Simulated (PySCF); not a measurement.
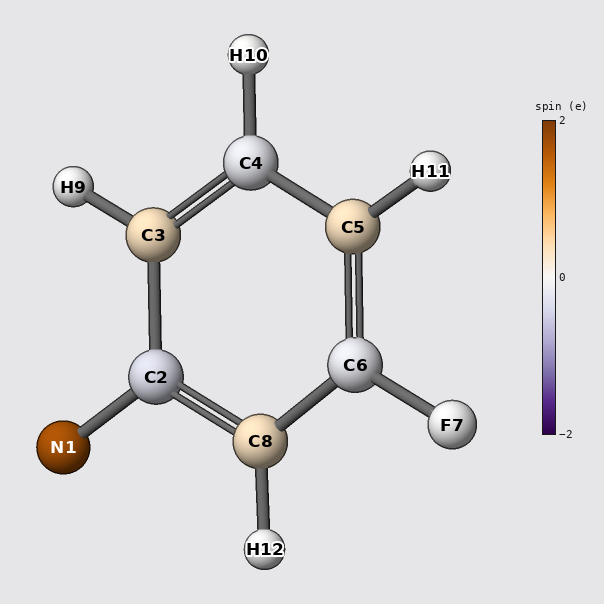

Atoms are coloured by their Mulliken spin populations. The species is neutral and a spin triplet. The computed structure is the end point of a PBE0-D3(BJ)/def2-SVP optimisation. No frequency run is at hand to confirm it as a minimum. Method: UKS B3LYP, IGLO-III on C F N, pcH-1 on H, non-relativistic (PySCF 2.14.0).

> Which atom carries the largest spin population?

N1 (1.63 e).

> Which atom has the lowest spin population?

C2 (−0.28 e); a negative value comes from spin polarisation.

Give the Mulliken spin populations atom by atom.

```csv
atom,value (e)
N1,1.63
C2,−0.28
C3,0.34
C4,−0.15
C5,0.32
C6,−0.13
F7,0.00
C8,0.32
H9,−0.02
H10,0.01
H11,−0.02
H12,−0.01
```

Mulliken values depend strongly on the basis set. The spin state was imposed, and no run here compares it with a lower spin, which may lie lower.

The PySCF run behind this (12 atoms in its input) took 66 s on one thread (processor not recorded).
